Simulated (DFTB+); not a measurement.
# C₂H₈OSi₂: energy and gradient calculation

- system: C₂H₈OSi₂, SMILES [SiH3]C1CO[SiH2]1
- method: GFN1-xTB, R-SCC, dispersion built in (DFTB+ 25.1)

The geometry comes from this level: GFN2-xTB.

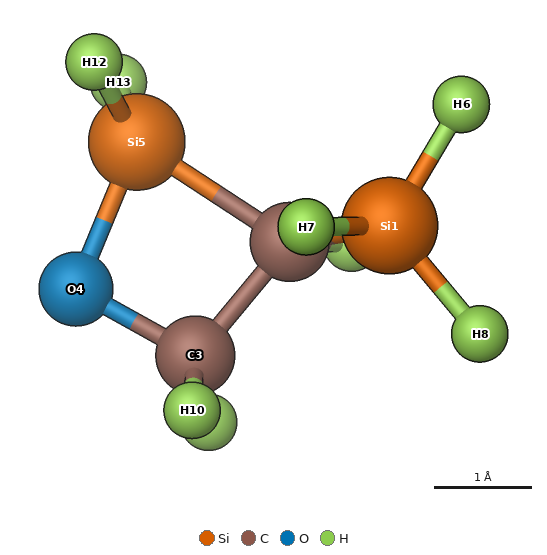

*The structure (ball-and-stick view, seen at a tilt; atoms are numbered from 1 in the order of the input).*

The input (dftb_in.hsd):
```
Geometry = GenFormat {
  <<< "geo.gen"
}
Hamiltonian = xTB {
  Method = "GFN1-xTB"
  MaxSCCIterations = 100
  Mixer = Anderson {
    MixingParameter = 0.05
  }
}
Analysis = {
  PrintForces = Yes
}
Options = {
  WriteResultsTag = Yes
}
ParserOptions = {
  ParserVersion = 14
}
```

File geo.gen:
```
13 C
Si C O H
   1  1     -1.617050      0.539180     -0.639850
   2  2     -0.273930     -0.232620      0.441420
   3  2      0.674270     -1.195150     -0.285760
   4  3      1.927700     -0.547070     -0.062820
   5  1      1.341000      0.718450      0.828910
   6  4     -2.321270      1.561530      0.137330
   7  4     -1.019680      1.142000     -1.833320
   8  4     -2.564390     -0.499820     -1.060430
   9  4     -0.717530     -0.700950      1.319450
  10  4      0.505020     -1.273440     -1.362150
  11  4      0.707100     -2.200460      0.138990
  12  4      1.548770      1.999480      0.167660
  13  4      1.810000      0.688850      2.210580
```

Launch command:
```bash
dftb+ > dftb.out
```

Log:
```
|  DFTB+ development version (commit: a23bfb2)

Reading input file 'dftb_in.hsd'
Parser version: 14

--------------------------------------------------------------------------------

Processed input in HSD format written to 'dftb_pin.hsd'

Starting initialization...
--------------------------------------------------------------------------------
OpenMP threads:              1
Chosen random seed:          319617169
Current stacksize:           unlimited
Mode:                        Static calculation
Self consistent charges:     Yes
SCC-tolerance:                 0.100000E-04
Max. scc iterations:                    100
Shell resolved Hubbard:      Yes
Spin polarisation:           No
Nr. of up electrons:            15.000000
Nr. of down electrons:          15.000000
Periodic boundaries:         No
Electronic solver:           Relatively robust
Mixer:                       Anderson mixer
Mixing parameter:                  0.050000
Nr. of chrg. vectors to mix:              4
Max. SCC-cycles:                        100
tblite library version:      0.3.0
-> parametrization:          GFN1-xTB
-> repulsion:                Yes
-> dispersion:               Yes
-> halogen bonding:          Yes
-> electrostatics:           Yes
   -> isotropic:             Yes
   -> anisotropic:           No
   -> third-order:           Yes
Electronic temperature:              0.950045E-03 H      0.258520E-01 eV
Initial charges:             Set automatically (system chrg:   0.000E+00)
Included shells:            Si:  s, p, d
                             C:  s, p
                             O:  s, p
                             H:  s, s2
Extra options:
                             Mulliken analysis
                             Force calculation
Force type                   original

--------------------------------------------------------------------------------

***  Geometry step: 0

 iSCC Total electronic   Diff electronic      SCC error
    1   -0.16984923E+02    0.00000000E+00    0.13268136E+01
    2   -0.16990315E+02   -0.16984923E+02    0.13106974E+01
    3   -0.16819341E+02   -0.53914361E-02    0.10150858E+01
    4   -0.17097890E+02    0.17097398E+00    0.59745623E+00
    5   -0.16670382E+02   -0.27854938E+00    0.13726779E+01
    6   -0.17123880E+02    0.42750824E+00    0.13545779E+00
    7   -0.17131743E+02   -0.45349840E+00    0.12678041E+00
    8   -0.17119622E+02   -0.78622549E-02    0.22304656E+00
    9   -0.17138175E+02    0.12120207E-01    0.22295406E-01
   10   -0.17138458E+02   -0.18552327E-01    0.90473456E-02
   11   -0.17138460E+02   -0.28286840E-03    0.10346931E-01
   12   -0.17138470E+02   -0.22498720E-05    0.81651920E-02
   13   -0.17138474E+02   -0.96913433E-05    0.66683191E-02
   14   -0.17138474E+02   -0.41528918E-05    0.66376041E-02
   15   -0.17138480E+02   -0.11155405E-06    0.12006799E-02
   16   -0.17138480E+02   -0.61774520E-05    0.11282741E-02
   17   -0.17138480E+02   -0.13339893E-07    0.19898152E-03
   18   -0.17138480E+02   -0.83174847E-07    0.17954804E-03
   19   -0.17138480E+02   -0.18489530E-08    0.10073170E-03
   20   -0.17138480E+02   -0.69585013E-08    0.93266792E-04
   21   -0.17138480E+02   -0.10392114E-08    0.82661281E-04
   22   -0.17138480E+02   -0.72894935E-09    0.72245024E-04
   23   -0.17138480E+02   -0.29520919E-09    0.49684887E-04
   24   -0.17138480E+02   -0.38625103E-09    0.42591797E-04
   25   -0.17138480E+02   -0.19568347E-10    0.30299963E-04
   26   -0.17138480E+02   -0.16328627E-09    0.26696131E-04
   27   -0.17138480E+02   -0.26965097E-10    0.14887561E-04
   28   -0.17138480E+02   -0.95315755E-10    0.11202719E-04
   29   -0.17138480E+02   -0.18971491E-11    0.10022369E-04
   30   -0.17138480E+02    0.31548097E-11    0.10389357E-04
   31   -0.17138480E+02   -0.14424018E-11    0.87825315E-05

Total Energy:                      -16.9938932985 H         -462.4274 eV
Extrapolated to 0K:                -16.9938932985 H         -462.4274 eV
Total Mermin free energy:          -16.9938932985 H         -462.4274 eV
Force related energy:              -16.9938932985 H         -462.4274 eV

--------------------------------------------------------------------------------
--------------------------------------------------------------------------------
SCC                                    +       0.02 ( 75.9%)       0.03 ( 80.6%)
--------------------------------------------------------------------------------
Missing                                +       0.01 ( 24.1%)       0.01 ( 19.4%)
Total                                  =       0.03 (100.0%)       0.03 (100.0%)
--------------------------------------------------------------------------------
```

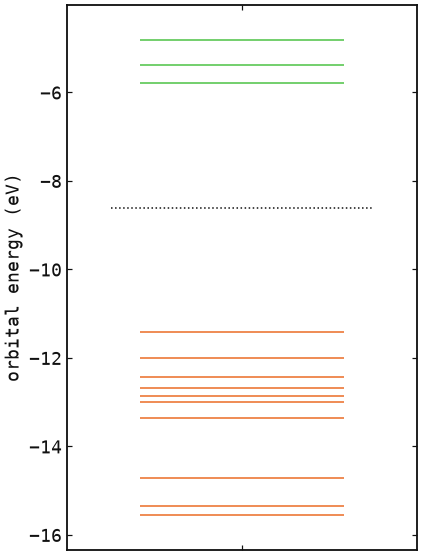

*Orbital energies near the frontier; the dotted line parts filled from empty levels, and levels within 0.02 eV of each other stand side by side.*

Highest filled −11.42 eV, lowest empty −5.79 eV, 5.63 eV apart.

Results in brief:

- outcome: converged
- Mermin free energy: −16.993893 hartree
- basis functions: 46
- largest force: 1.227 eV/Å
- HOMO: −11.42 eV
- LUMO: −5.79 eV
- dipole moment: 1.28 D
- hardware: 1 thread of Intel Xeon (Granite Rapids), 32 GiB of memory available, shared host
- peak memory: 0.071 GiB

Settings chosen away from the usual ones: mixer_damping.

Time and hardware: the DFTB+ run behind this (13 atoms in its input) took 0.06 s of wall time on one thread of Intel Xeon 6975P-C (Granite Rapids). The machine was shared, so the time is rough.
